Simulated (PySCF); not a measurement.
# Run report: RuH3 (charge +1), frequency calculation

- system: RuH3, charge +1, multiplicity 3
- method: UKS-based PBE0, Ru def2-TZVP with ECP28, H def2-TZVP; non-relativistic Hamiltonian with a scalar-relativistic core potential; density fitting (PySCF 2.14.0)

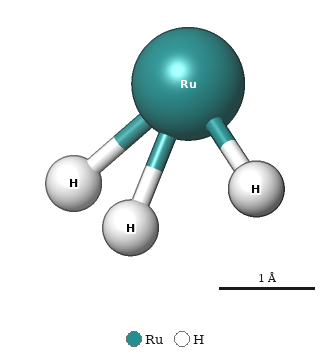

The structure (ball-and-stick view, seen at a tilt). Sticks mark near contacts.

### Key numbers

| quantity | value |
| --- | --- |
| outcome | converged |
| total energy | −96.310500 hartree |
| ⟨S²⟩ | 2.011 |
| zero-point energy | 0.020019 hartree |
| wavenumbers, lowest and highest | 350 and 2472 cm⁻¹ |
| hardware | 2 threads of Arm Neoverse V1, 24 GiB of memory available, shared host |
| wall time | 37 s (CPU time 66 s) |
| peak memory | 0.81 GiB |

### Input file
```python
from pyscf import gto, scf, dft
mol = gto.M(atom='''
Ru     0.002975     0.006261    -0.036899
H     -0.306159    -0.267506     1.546126
H      1.145987    -0.135764     1.005063
H     -1.137515    -0.222372     1.135728''',
    basis={'Ru': 'def2-TZVP', 'H': 'def2-TZVP'},
    ecp={'Ru': 'def2-TZVP'},
    charge=1, spin=2)
mf = dft.UKS(mol, xc='PBE0')
mf.grids.atom_grid = (75, 302)
aux = {'Ru': 'def2-universal-JKFIT', 'H': 'def2-universal-JKFIT'}
mf = mf.density_fit(auxbasis=aux)
mf.conv_tol = 1e-09
mf.diis_space = 10
mf.max_cycle = 60
mf.verbose = 4
mf.kernel()
```

The script is an equivalent of the set-up of the self-consistent field. The run itself was carried out by a driver, which started from the orbitals of the step before it where there was one and computed the further properties.

Command:
```bash
OMP_NUM_THREADS=2 python axn.py task.json out
```

### What the program printed
```
init E= -96.3104997100743
  alpha nocc = 10  HOMO = -0.54151421163985  LUMO = -0.303595942729133
  beta  nocc = 8  HOMO = -0.514843012379033  LUMO = -0.359516722874717
  HOMO = -0.514843012379  LUMO = -0.359516722875  gap/eV = 4.22664
cycle= 1 E= -96.3104997100749  delta_E= -5.68e-13  |g|= 1.55e-07  |ddm|= 4.17e-07
  alpha nocc = 10  HOMO = -0.541514163737759  LUMO = -0.303595900733411
  beta  nocc = 8  HOMO = -0.514842950253781  LUMO = -0.359516671609443
  HOMO = -0.514842950254  LUMO = -0.359516671609  gap/eV = 4.22664
Extra cycle  E= -96.3104997100741  delta_E= 7.67e-13  |g|= 2.07e-07  |ddm|= 3.45e-07
converged SCF energy = -96.3104997100741  <S^2> = 2.0110416  2S+1 = 3.007352
```

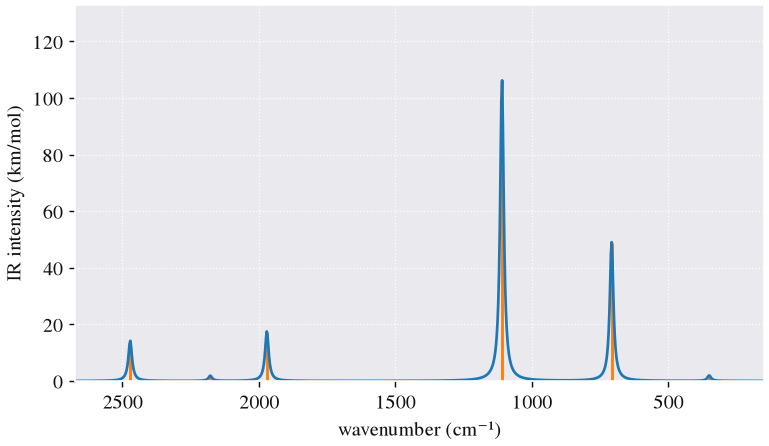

Harmonic infrared spectrum, unscaled: sticks (degenerate modes added up, dark ones marked on the axis) with a Lorentzian envelope of 16 cm⁻¹ full width, scaled to the tallest stick. 6 modes from 350 to 2472 cm⁻¹, none imaginary. The strongest line is at 1109 cm⁻¹ (106 km/mol). All modes, in cm⁻¹ (km/mol): 350 (1.9), 708 (49), 1109 (106), 1971 (17.5), 2178 (1.8), 2472 (14.2).
